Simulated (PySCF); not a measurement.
Input

```
{"job": {"kind": "nmr", "xc": "PBE0", "basis": "pcSseg-1"}, "charge": 0, "multiplicity": 1}
N     -0.063237     0.703938     2.843122
C     -0.049744     0.197499     1.816252
Si    -0.022020    -0.622463     0.134012
C      1.446047     0.123927    -0.829408
C      2.620725     0.345428     0.079999
Cl     4.055896     0.908645    -0.823352
Cl     3.036043    -1.157524     0.932104
N     -1.465708    -0.149621    -0.672953
Si    -3.109800    -0.373298    -0.125847
H      0.113416    -2.063249     0.351355
H      1.179814     1.078448    -1.284692
H      1.737282    -0.549338    -1.635075
H      2.419980     1.094122     0.848093
H     -1.367182     0.102927    -1.642790
H     -3.425014    -1.803761    -0.115191
H     -3.925281     0.344111    -1.103802
H     -3.188216     0.185193     1.218265
```

Launched as:

```sh
OMP_NUM_THREADS=1 python probes_run.py task.json out
```

Geometry: GFN2-xTB.

Computed with PySCF 2.14.0, PBE0/pcSseg-1, SCF density, gas phase, non-relativistic.

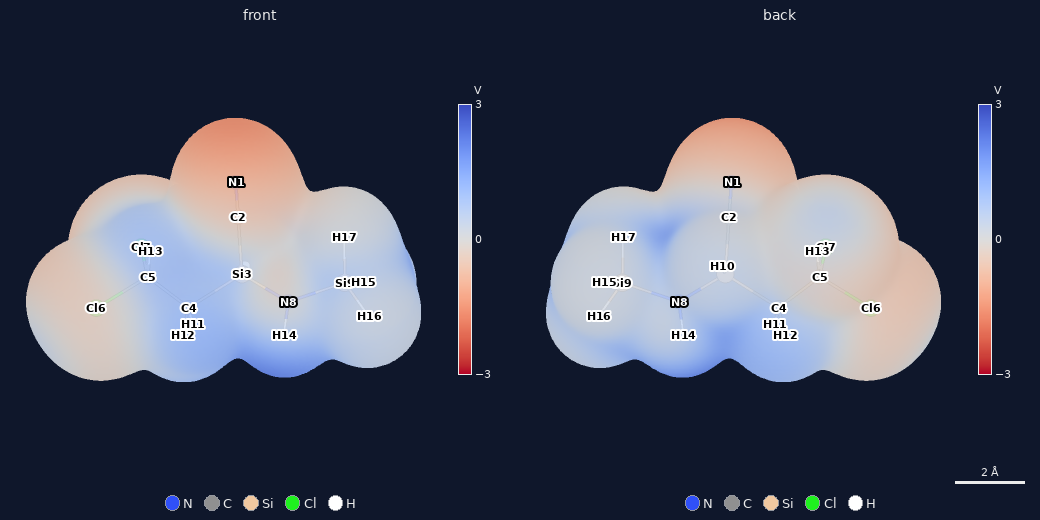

C₃H₈Cl₂N₂Si₂. The molecular electrostatic potential painted on the density surface at 0.001 e/bohr³, seen from the front and from behind; the colour scale runs from red (negative) to blue (positive).

### Which sites attract a positive test charge, and which a negative one?

A positive charge is drawn to the negative regions and a negative charge to the positive ones. The most negative region (about −1.5 V, or −35 kcal/mol for a unit charge) lies over N1, the most positive (about +2.0 V, or +46 kcal/mol for a unit charge) over H14. Cl6 shows a σ-hole: about +0.3 V at the tip opposite its bond, against about −0.3 V on its flanks. Cl7 shows a σ-hole: about +0.3 V, or +7 kcal/mol for a unit charge at the tip opposite its bond, against about −0.3 V, or −7 kcal/mol for a unit charge on its flanks. N1 is a likely acceptor of a hydrogen bond.

Run time: the PBE0/pcSseg-1 NMR shielding run behind this (17 atoms in its input) took 1.8 min on one thread of Arm Neoverse N1, with a peak memory of 1.1 GiB. The host was shared, so the time is rough.
